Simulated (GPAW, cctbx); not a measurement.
# Bonding in ScAl3BIr3 as X-rays see it

Question: by how much does bonding change the X-ray structure factors of ScAl3BIr3, how firmly does DFT give the change, and what does a routine refinement make of it?

The cell comes from substitution in a known structure type and wasn't matched to any measured phase. All numbers below are calculated.

## Step 1: Relax the structure

The density hangs on the geometry, so cell and atoms are relaxed first, with the symmetry held. The cutoff is set higher than for the density because stress converges slowly with plane waves.

Settings: GPAW 26.7.0, PBE, 670 eV, 6×6×2 k-points (along the axes of the calculation cell), Fermi–Dirac width 0.1 eV, BFGS to 0.03 eV/Å.

```text
cell
1.0
     3.329000000    0.000000000    0.000000000
     0.000000000    3.361000000    0.000000000
     0.000000000    0.000000000    8.912000000
Ir Sc Al B
3 1 3 1
Direct
0.500000000 0.000000000 0.865800000
0.500000000 0.500000000 0.347400000
0.000000000 0.500000000 0.639400000
0.000000000 0.000000000 0.142400000
0.500000000 0.000000000 0.557900000
0.500000000 0.500000000 0.070400000
0.000000000 0.000000000 0.428500000
0.000000000 0.500000000 0.951300000
```

```console
$ OMP_NUM_THREADS=1 mpirun -n 4 gpaw python run.py > gpaw.log
```

```text
BFGS:    0      -47.680818        9.032528
BFGS:    1      -49.678220        5.499666
BFGS:    2      -51.100395        2.735709
BFGS:    3      -51.946232        1.953668
...
BFGS:   26      -53.141039        0.030818
BFGS:   27      -53.141109        0.031160
BFGS:   28      -53.141177        0.029536
cell  3.8841 3.4576 8.6977  90.00 90.00 90.00
volume 116.809 A^3, largest force 0.027 eV/A, largest stress 0.32 GPa
```

The cell moved far, while the k-mesh and basis were chosen for the start, so the final shape may be somewhat biased.

After 28 steps the volume has changed by +17.1 % and the energy by -5.460 eV; the largest stress left is 0.32 GPa. It took 21 min on 4 cores of Arm Neoverse V1 (shared host), peak memory 1.8 GiB.

Relaxed structure: Pmm2 (no. 25), a = 3.4576 Å, b = 3.8841 Å, c = 8.6977 Å, α = 90.00°, β = 90.00°, γ = 90.00°.

| atom | mult. | x | y | z |
| --- | --- | --- | --- | --- |
| Ir1 | 1 | 0 | 1/2 | 0.1251 |
| Ir2 | 1 | 1/2 | 1/2 | 0.6386 |
| Ir3 | 1 | 1/2 | 0 | 0.3425 |
| Sc1 | 1 | 0 | 0 | 0.8810 |
| Al1 | 1 | 0 | 1/2 | 0.3996 |
| Al2 | 1 | 1/2 | 1/2 | 0.9359 |
| Al3 | 1 | 0 | 0 | 0.5768 |
| B1 | 1 | 1/2 | 0 | 0.0974 |

## Step 2: Density and charge transfer

X-rays see the whole electron density, so the PAW density is rebuilt with its core regions. Subtracting spherical free atoms from the same code cancels the cores and leaves the deformation density Δρ, the part due to bonding.

Settings: PBE, 550 eV, 7×6×3 k-points (along the axes of the calculation cell), Fermi–Dirac width 0.1 eV; primitive cell of 8 atoms.

```console
$ OMP_NUM_THREADS=1 mpirun -n 4 gpaw python run.py > gpaw.log
```

```text
|iter:   1|       0s |  -53.422731 | +0.74 |       |
|iter:   2|       2s |  -53.287560 | -0.65 | -1.29 |
|iter:   3|       5s |  -53.100179 | -1.09 | -1.34 |
...
|iter:  14|      29s |  -53.093662c| -6.83 | -5.07c|
|iter:  15|      31s |  -53.093661c| -7.34 | -5.25c|
|iter:  16|      32s |  -53.093661c| -7.67c| -5.53c|
```

```text
grid (40, 48, 96)  electrons 296.000  moved by bonding 1.484 e
deformation density beyond 0.5 A of the nuclei: max 0.297, min -0.262 e/A^3
atom        x       y       z   Voronoi charge  moment
Ir1    0.0000  0.5000  0.1251     -0.002       0.00
Ir2    0.5000  0.5000  0.6386     -0.088       0.00
Ir3    0.5000  0.0000  0.3425      0.002       0.00
Sc4    0.0000  0.0000  0.8810      0.143       0.00
Al5    0.0000  0.5000  0.3995      0.039       0.00
Al6    0.5000  0.5000  0.9359     -0.002       0.00
Al7    0.0000  0.0000  0.5768      0.048       0.00
B 8    0.5000  0.0000  0.0974     -0.139       0.00
mean inner potential of superposed free atoms 26.168 V
total magnetic moment 0.000 muB
```

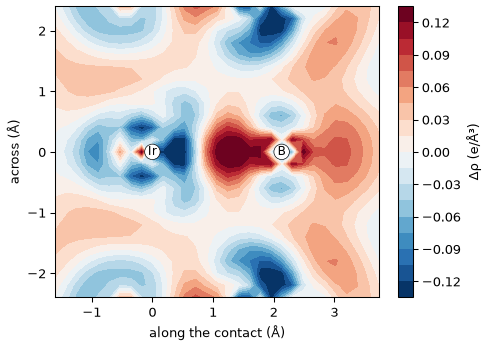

Deformation density in a plane through the shortest contact of the Ir atom at the origin; red gains electrons, blue loses them.

B gains most (-0.14 e) and Sc loses most (+0.14 e), in averages over each element's sites, which isn't the order of electronegativity: valence and coordination count too, and Voronoi cells cut space at the midplane whatever the atoms' sizes. Such charges fall far short of formal ones, since overlapping free atoms already put density on their neighbours. Along the shortest contact from the Ir atom at the map's origin, Ir–B at 2.13 Å, Δρ is +0.13 e/Å³ at the midpoint and highest, +0.17, 1.25 Å from Ir (points within 0.5 Å of a nucleus left out): a bond charge, the mark of covalency, pulled towards B. At the midpoints of other shortest contacts it is +0.09 (Ir–Al, 2.39 Å), +0.02 (Al–B, 2.40 Å), -0.01 (Al–Al, 2.48 Å) and +0.01 (Sc–B, 2.56 Å) e/Å³. Point values carry grid noise of about 0.01 e/Å³. The run needed 16 iterations, 43 s.

## Step 3: Structure factors

The Fourier components of Δρ, added to those of the free atoms, give the static X-ray structure factors; the Mott–Bethe relation turns them into the Fourier components V of the potential that fast electrons feel.

```text
static structure factors of the conventional cell: F in electrons, V (Mott-Bethe) in volts
   h  k  l      d  |F| table  |F| free   |F| DFT   change   |V| free  |V| DFT  change %
   0  0  1  8.6977    52.631    52.609    52.546   -0.062     1.499    1.667     11.2
   0  0  2  4.3488    57.277    57.219    57.156   -0.063     1.468    1.343     -8.6
   0  1  0  3.8841    60.312    60.330    60.374    0.044     2.172    2.146     -1.2
   0  1  1  3.5465    59.453    59.443    59.565    0.122     1.964    1.910     -2.7
   1  0  0  3.4576    45.927    45.888    46.109    0.221     0.991    0.887    -10.5
   1  0  1  3.2130   119.413   119.290   119.326    0.036     4.150    4.137     -0.3
   0  0  3  2.8992    71.532    71.503    71.882    0.378     3.093    2.990     -3.3
   0  1  2  2.8969   185.341   185.131   185.291    0.160     7.625    7.572     -0.7
   1  0  2  2.7064    63.027    62.988    63.041    0.054     2.262    2.240     -0.9
   1  1  0  2.5826    43.875    43.840    44.123    0.283     1.089    1.015     -6.8
   1  1  1  2.4757   178.690   178.518   178.491   -0.026     9.364    9.375      0.1
   0  1  3  2.3234    41.313    41.256    41.178   -0.078     1.625    1.649      1.5
   1  0  3  2.2216   181.625   181.395   181.155   -0.240     7.907    7.953      0.6
   1  1  2  2.2205    54.843    54.784    54.608   -0.177     2.029    2.062      1.6
```

The largest X-ray change is +0.38 e on 003, 0.5 % of |F|. For electrons V goes as (Z − F)/g², so a change of F counts against Z − F, which is small at low angle and wherever the atoms' terms cancel: |V| of 001 moves by +11.2 % (1.50 to 1.67 V) against -0.1 % in |F|. The last three rows still change by up to 0.24 e; the table stops while the angles are still low. The tabulated Hartree–Fock atoms differ from the free DFT atoms by up to 0.23 e, so the choice of reference atom matters too.

## Step 4: How cheap can the run be?

Cutoff and k-mesh: one is changed at a time, to find what the result needs.

| run | ΔF 003 (e) | ΔF 110 (e) | ΔF 100 (e) | q(B) (e) | moved (e) | time |
| --- | --- | --- | --- | --- | --- | --- |
| 550 eV 7×6×3 | +0.378 | +0.283 | +0.221 | -0.139 | 1.484 | 43 s |
| 250 eV 7×6×3 | +0.374 | +0.265 | +0.204 | -0.131 | 1.473 | 16 s |
| 350 eV 7×6×3 | +0.379 | +0.282 | +0.220 | -0.137 | 1.485 | 25 s |
| 750 eV 7×6×3 | +0.377 | +0.283 | +0.221 | -0.135 | 1.505 | 65 s |
| 550 eV 2×2×1 | +0.367 | +0.243 | +0.243 | -0.126 | 1.547 | 14 s |
| 550 eV 4×3×2 | +0.381 | +0.283 | +0.217 | -0.138 | 1.505 | 23 s |

Within 0.01 e of the base on all three: 550 eV 4×3×2, 350 eV 7×6×3 and 750 eV 7×6×3; the cheapest takes 0.54 of the base's time. The largest error, 0.040 e, comes with 550 eV 2×2×1. Times are from shared hosts.

## Step 5: Refining ordinary atoms against data with bonding

Routine crystallography fits spherical atoms. To see the bias, intensities are simulated from tabulated atoms plus the DFT change ΔF, so that bonding alone can misfit (3924 reflections of the full sphere, merged to the counts below, to 0.5 Å, 1 % proportional noise plus counting noise, assumed isotropic U as listed, Δρ smeared by the mean U) and refined with cctbx over different ranges.

| range | data | R1 | GooF | U Ir1 (true 0.0048) | U Ir2 (true 0.0048) | U Ir3 (true 0.0048) | U Sc1 (true 0.0079) | largest shift (Å) | Δρ max, min (e/Å³) |
| --- | --- | --- | --- | --- | --- | --- | --- | --- | --- |
| all data | 1189 | 0.0053 | 0.96 | 0.0048 | 0.0048 | 0.0048 | 0.0080 | 0.0010 | 0.57, -0.53 |
| low resolution, d > 0.84 | 284 | 0.0045 | 0.99 | 0.0048 | 0.0047 | 0.0048 | 0.0080 | 0.0023 | 0.30, -0.27 |
| high order, d < 0.75 | 802 | 0.0059 | 0.95 | 0.0048 | 0.0048 | 0.0048 | 0.0080 | 0.0017 | 0.52, -0.43 |
| occupancies free, d > 0.7 | 464 | 0.0047 | 0.99 | 0.0048 | 0.0047 | 0.0048 | 0.0077 | 0.0008 | 0.45, -0.37 |

With all data GooF is 0.96, so at this noise the bonding hardly shows; the top residual peak lies 1.16 Å from Ir and 1.59 Å from Al. No U is off by more than 3 s.u. at low resolution. With Ir1 held at 1 and the scale free, the other occupancies refine to Ir2 1.000(0.001), Ir3 1.000(0.001), Sc1 1.000(0.006) and Al1 1.000(0.008), within three s.u. of full.

## Step 6: Answer

Bonding moves 1.48 e in the primitive cell of ScAl3BIr3 and changes the structure factors of the conventional cell in the table above by at most 0.38 e (003, 0.5 %), and among reflections above 2 % of the strongest by up to 0.6 % (110). The shortest bond, Ir–B, has Δρ = +0.13 e/Å³ at its midpoint, a covalent bond charge. Within 0.01 e of the base on all three: 550 eV 4×3×2, 350 eV 7×6×3 and 750 eV 7×6×3; the cheapest takes 0.54 of the base's time. The largest error, 0.040 e, comes with 550 eV 2×2×1. With all data GooF is 0.96, so at this noise the bonding hardly shows. Limits: static density, frozen cores, no spin–orbit coupling.

[Outputs are excerpts: Python notices, other lines and further rows are left out; steps that failed or that the build refused (PBEsol, TPSS) are not shown.]

[Logs are printed without paths, hosts, clocks, repeated set-up lines and the standing remarks that a program may print on its own settings, such as how far it seeks lower states.]
